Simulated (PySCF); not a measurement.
```xyz
5
charge 0, multiplicity 1
Sb    0.0000   -0.1131    0.0612
O     0.0000   -1.7043    0.9216
F     1.4207    0.3286   -1.1102
F     0.0000    1.4991    1.0543
F    -1.4207    0.3286   -1.1102
```

The geometry was computed by an optimisation with PBE0/def2-SVP with core potentials.

Work out the structure from the coordinates.

It has 5 atoms: 1 antimony, 1 oxygen and 3 fluorine (SbOF3). The point group is C3v. Coordination: 1 Sb tetrahedral.

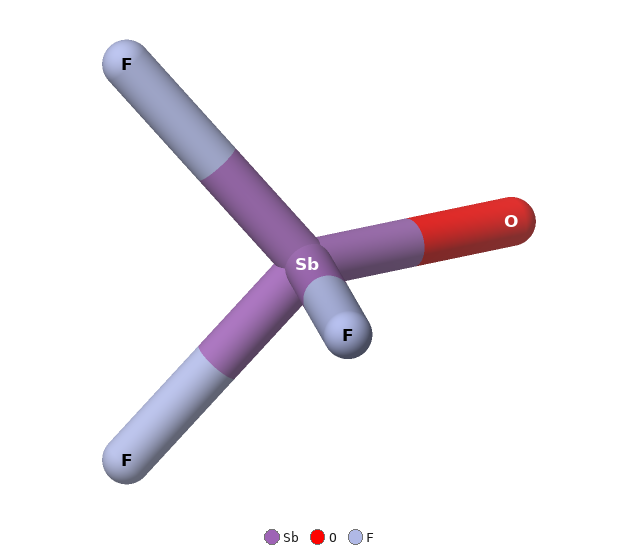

Cost: the calculation behind this (5 atoms in its input) took 77 s of wall time on 2 threads of AMD EPYC (Zen 3). The host was shared with other jobs, which can slow a run.
